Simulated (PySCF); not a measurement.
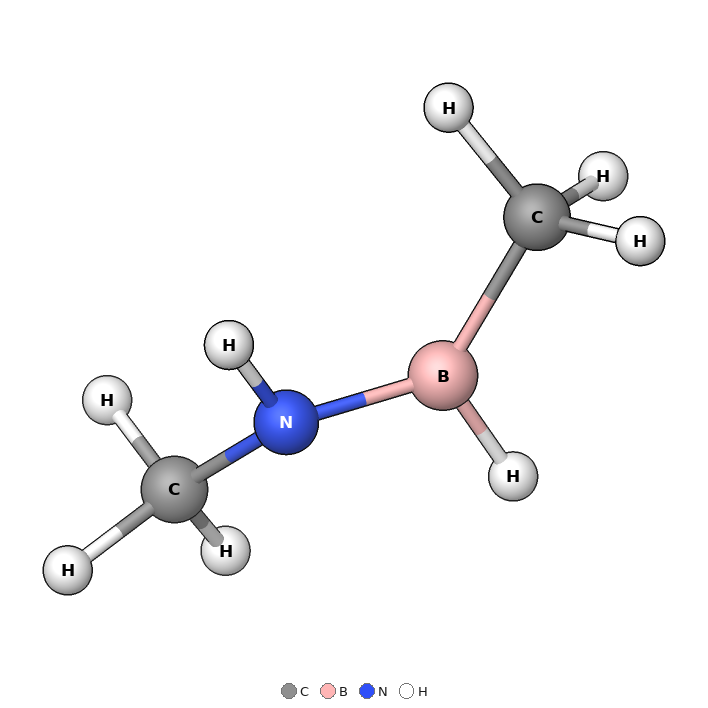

Geometry: a distorted geometry made from a computed GFN2-xTB structure, not a minimum. Method: B3LYP/def2-SVPD, gas phase (PySCF 2.14.0). Excitations: vertical, linear response.

Predict the main results.

The species is C₂H₈BN (`CBNC`).
- dipole moment: 1.31 D
- HOMO energy (Kohn–Sham orbital): −7.13 eV
- LUMO energy (Kohn–Sham orbital): −0.34 eV
- HOMO–LUMO gap: 6.79 eV
- mean static polarisability: 54.6 bohr³
- lowest vertical singlet excitation: 5.98 eV
- its oscillator strength: 0.061
- brightest of the 5 lowest singlets: 7.21 eV
- its oscillator strength: 0.15

The TDDFT B3LYP/def2-SVPD run behind this (12 atoms in its input) needed 9.4 s of wall time on one thread (processor not recorded).
